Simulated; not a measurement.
## Single-point calculation, with input and output: Al₂H

System: Al₂H (6 atoms in the cell).
Method: DFT, PBE, plane waves, PAW, no spin polarisation.

The structure was made by a generator, so it may or may not be a known phase.

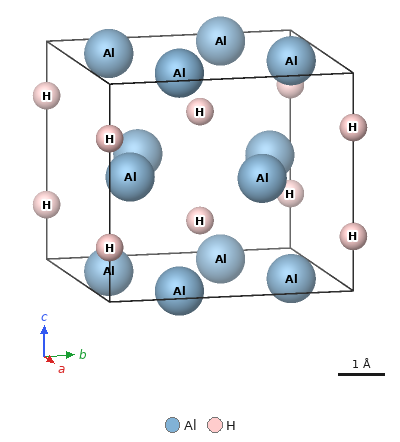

Figure 1. The structure (ball-and-stick view of the cell 2 times as large as that of the calculation, set on its symmetry axes, seen slightly off an axis).

### The input
```yaml
crystal:
  lattice:
    - [-2.7376525435, 2.7376525435, 2.405841668]
    - [2.7376525435, -2.7376525435, 2.405841668]
    - [2.7376525435, 2.7376525435, -2.405841668]
  atoms:
    - { symbol: Al, position: [0.6697443659, 0.1697443659, 0.8394887318] }
    - { symbol: Al, position: [0.1697443659, 0.3302556341, 0.5] }
    - { symbol: Al, position: [0.3302556341, 0.8302556341, 0.1605112682] }
    - { symbol: Al, position: [0.8302556341, 0.6697443659, 0.5] }
    - { symbol: H, position: [0.25, 0.25, 0.0] }
    - { symbol: H, position: [0.75, 0.75, 0.0] }
basis:
  ecutwfc: 420
kpoints:
  mp_grid: { grid: [3, 3, 3] }
hamiltonian:
  xc: pbe
scf:
  occupations: { method: gaussian, width: 0.1 }
  eigensolver: { kind: davidson }
output:
  forces: true
  eigenvalues: true
  stress: true
```

Run as:
```bash
dft run input.yaml --threads 1 --pin off --max-ram 2560MiB --backend cpu --events-out ev --progress --plain --runs-dir out
```

### The program's output
```
Engine: dft, x86_64-unknown-linux-gnu
Pseudopotentials: kind: paw
Pseudopotential: Al, paw, valence charge 3, recommended cutoff 420 eV (normal), Al.paw
Pseudopotential: H, paw, valence charge 1, recommended cutoff 420 eV (normal), H.paw
Functional definition: PBE
  parameter kappa = 0.804
  parameter beta = 0.06672455060314922
  exchange = pbe_x(kappa = kappa, mu = beta*pi^2/3)
  correlation = pbe_c(beta = beta)
Crystal: 6 atoms, lattice volume = 72.125 Å³
Basis set: ecut = 420 eV, 1393 PW (Γ), exchange–correlation on 64×64×64 points (8 copies of the dense FFT grid, shifted against one another)
Bands: 13, of which v1, the nominal top of the filled ones, is band 7 counted from 1 (6 counted from 0)
Symmetry: 16 space group operations
Space group: I4/mcm (ITA 140), of the structure as read, at distance tolerance 4.2e-5 Å
k-points: 6 of 27
Non-local potential: Al, projectors of the file, l = 0: 2, l = 1: 2, l = 2: 1
Non-local potential: H, projectors of the file, l = 0: 2, l = 1: 1
PAW form: soft (Blöchl's): semilocal exchange-correlation on the pseudo side does not see the compensation charge
PAW one-centre angular grid: Al, 110 points (default); XC on 64 Gauss nodes
PAW one-centre angular grid: H, 110 points (default); XC on 64 Gauss nodes
Initial density: superposition of atomic densities (neutral atoms: chi_scale 0, normalization atom), corrected by the library's trained network
Initial wavefunctions: pseudopotential atomic-orbital guess
Functional: x = pbe(κ = 0.804, μ = 0.2195149727645171), c = pbe(β = 0.06672455060314922)
SCF iter   1: F=—  HF=-2179.848491 eV  |F-HF|=—  |Δ(HF+E_count)|=         —  Δρ=3.05e-3  dr2=1.48e-2  ethr=1.77e-3  ⟨swp⟩=7.5  Hψ=451  notcnv=1
preconditioner: auto → none  [insulator: Δε(μ)=0.218 eV  Ē_g=7.785 eV  σ=0.100 eV  W_gap=0.55  n_scr=12 (ndim 8)  ℏωp=16.4 eV  f_vac=0.000  D(μ)=4.91/eV (n_scr^D=54)  ε∞_Penn≈5.4]
iter 2 solved again at ethr=5.01e-6 eV; its pass at ethr=1.06e-4 eV (dr2=7.02e-4 eV) is discarded
SCF iter   2: F=—  HF=-2179.844729 eV  |F-HF|=—  |Δ(HF+E_count)|=   3.76e-3  Δρ=1.07e-3  dr2=7.14e-4  ethr=5.01e-6  ⟨swp⟩=3.3  Hψ=335  notcnv=0  defer=1
SCF iter   3: F=—  HF=-2179.844725 eV  |F-HF|=—  |Δ(HF+E_count)|=   3.70e-6  Δρ=4.67e-4  dr2=1.19e-4  ethr=5.01e-6  ⟨swp⟩=2.0  Hψ=126  notcnv=0
SCF iter   4: F=—  HF=-2179.844753 eV  |F-HF|=—  |Δ(HF+E_count)|=   2.85e-5  Δρ=5.96e-5  dr2=1.75e-6  ethr=8.49e-7  ⟨swp⟩=2.2  Hψ=126  notcnv=0
SCF iter   5: F=—  HF=-2179.844790 eV  |F-HF|=—  |Δ(HF+E_count)|=   3.62e-5  Δρ=2.94e-5  dr2=5.04e-7  ethr=1.25e-8  ⟨swp⟩=5.0  Hψ=221  notcnv=0
SCF iter   6: F=—  HF=-2179.844790 eV  |F-HF|=—  |Δ(HF+E_count)|=   1.30e-7  Δρ=3.26e-5  dr2=7.66e-7  ethr=3.60e-9  ⟨swp⟩=3.7  Hψ=173  notcnv=0
SCF iter   7: F=—  HF=-2179.844790 eV  |F-HF|=—  |Δ(HF+E_count)|=   1.97e-7  Δρ=1.68e-5  dr2=1.99e-7  ethr=3.60e-9  ⟨swp⟩=2.0  Hψ=125  notcnv=0
SCF iter   8: F=-2179.844790 eV  HF=-2179.844790 eV  |F-HF|=7.07e-9  |Δ(HF+E_count)|=   5.91e-8  Δρ=4.04e-6  dr2=1.16e-8  ethr=1.42e-9  ⟨swp⟩=2.5  Hψ=128  notcnv=0
SCF 1 converged in 8 iterations: F = -2179.844790 eV  dr2 = 1.16e-8
  Residual-converged pass: ⟨swp⟩=3.5  Hψ=166  notcnv=0  max |occ|·‖R‖ = 6.4e-6 eV (tolerance 6.7e-6 eV)  dr2=9.20e-9  dr2_onsite=4.57e-10  max |Δocc| = 7.7e-10
  greatest PAW one-centre occupation: 0.468 electrons in one spin orbital (limit 2), on the Al atom at site 3 (counted from 0), in its partial waves of l = 0
SCF converged after 8 iterations
Free energy (F): -2179.844790 eV
Harris-Foulkes:  -2179.844790 eV  (|F-HF|=7.07e-9)
Internal energy: -2179.820079 eV  (E = F + TS)
E sigma→0 (E₀):  -2179.832434 eV
Entropy (-TS):   -0.024711 eV (-4.118 meV/atom)
Fermi energy:    7.705104 eV
--- Per-component energies (eV) ---
  E_band       = 40.446073
  E_kinetic    = 116.187758
  E_local      = 27.925429  (includes V_loc(G=0)·N_el)
  E_nonlocal   = 44.551083
  E_hartree    = 3.030724
  E_xc         = -176.623444
  E_vxc        = -138.744313  (∫ρ·V_xc dr)
  E_paw        = -1869.992225  (= ΣΔE_a)
  E_vpaw       = -15.533129  (= ΣTr[D̂ρ^β])
  E_aug_tail   = -0.001989  (compensation charges beyond the density's cutoff)
  E_ewald      = -324.897414
  E_smearing   = -0.024711  (= −TS)
  E_closure    = 0.000000  (closes the sum)
  Σ components = -2179.844790   (vs F -2179.844790, Δ=0.00e0)
--- Forces (eV/Å), atoms counted from 1 ---
  atom   1  Al    -0.08487644    -0.08487644    -0.00000000
  atom   2  Al     0.08487644    -0.08487644    -0.00000000
  atom   3  Al     0.08487644     0.08487644    -0.00000000
  atom   4  Al    -0.08487644     0.08487644     0.00000000
  atom   5  H     -0.00000000     0.00000000     0.00000000
  atom   6  H     -0.00000000     0.00000000     0.00000000
  max |Σ_I F_I| component: 1.43e-17 eV/Å
--- Stress (GPa, compression-positive) ---
        2.384056       0.000000       0.000000
        0.000000       2.384056       0.000000
        0.000000       0.000000      -1.276514
  P = ⅓ Tr σ = 1.1639 GPa (11.639 kbar)
--- Band table (eV; the first three rows and the last of 6) ---
  k-point 0: bands = ["-4.0902", "4.2369", "4.2933", "5.4684", "5.8443", "5.8443", "6.7570", "6.7570", "7.2398", "7.5500", "7.8728", "8.1796", "8.1796"]
  k-point 1: bands = ["-3.0228", "0.2390", "3.1701", "4.9457", "5.1199", "5.6687", "6.2112", "7.1882", "9.2819", "9.6374", "10.0884", "11.0876", "11.7830"]
  k-point 2: bands = ["-2.8569", "0.7146", "3.0679", "3.4635", "4.0435", "4.4630", "7.2408", "8.9895", "9.3122", "9.8684", "10.3668", "11.8796", "12.6289"]
  k-point 5: bands = ["-1.9724", "0.9475", "1.7135", "1.8851", "3.4022", "4.4999", "7.7011", "8.7385", "9.4437", "10.1633", "13.2461", "13.5666", "14.1161"]
```

### Results in brief

| quantity | value |
| --- | --- |
| outcome | converged |
| space group (tolerance 0.01 Å) | I4/mcm (140) |
| electrons treated | 14 |
| free energy | −2179.8448 eV |
| Fermi energy | 7.705 eV |
| gap on the k-point mesh | none (metallic) |
| pressure | 1.16 GPa |
| largest force (length of the vector) | 0.120 eV/Å |
| hardware | 1 thread of Intel Xeon @ 2.70GHz, 189 GiB of memory available, shared host |
| wall time | 1.3 s |
| peak memory | 0.29 GiB |

### Remarks

Settings chosen away from the usual ones: scf.eigensolver.kind set to davidson; kpoints.mp_grid.grid set to [3, 3, 3] (from [10, 10, 10]). These settings are looser than, or depart from, a standard set-up, so the numbers are not reference values for this system.
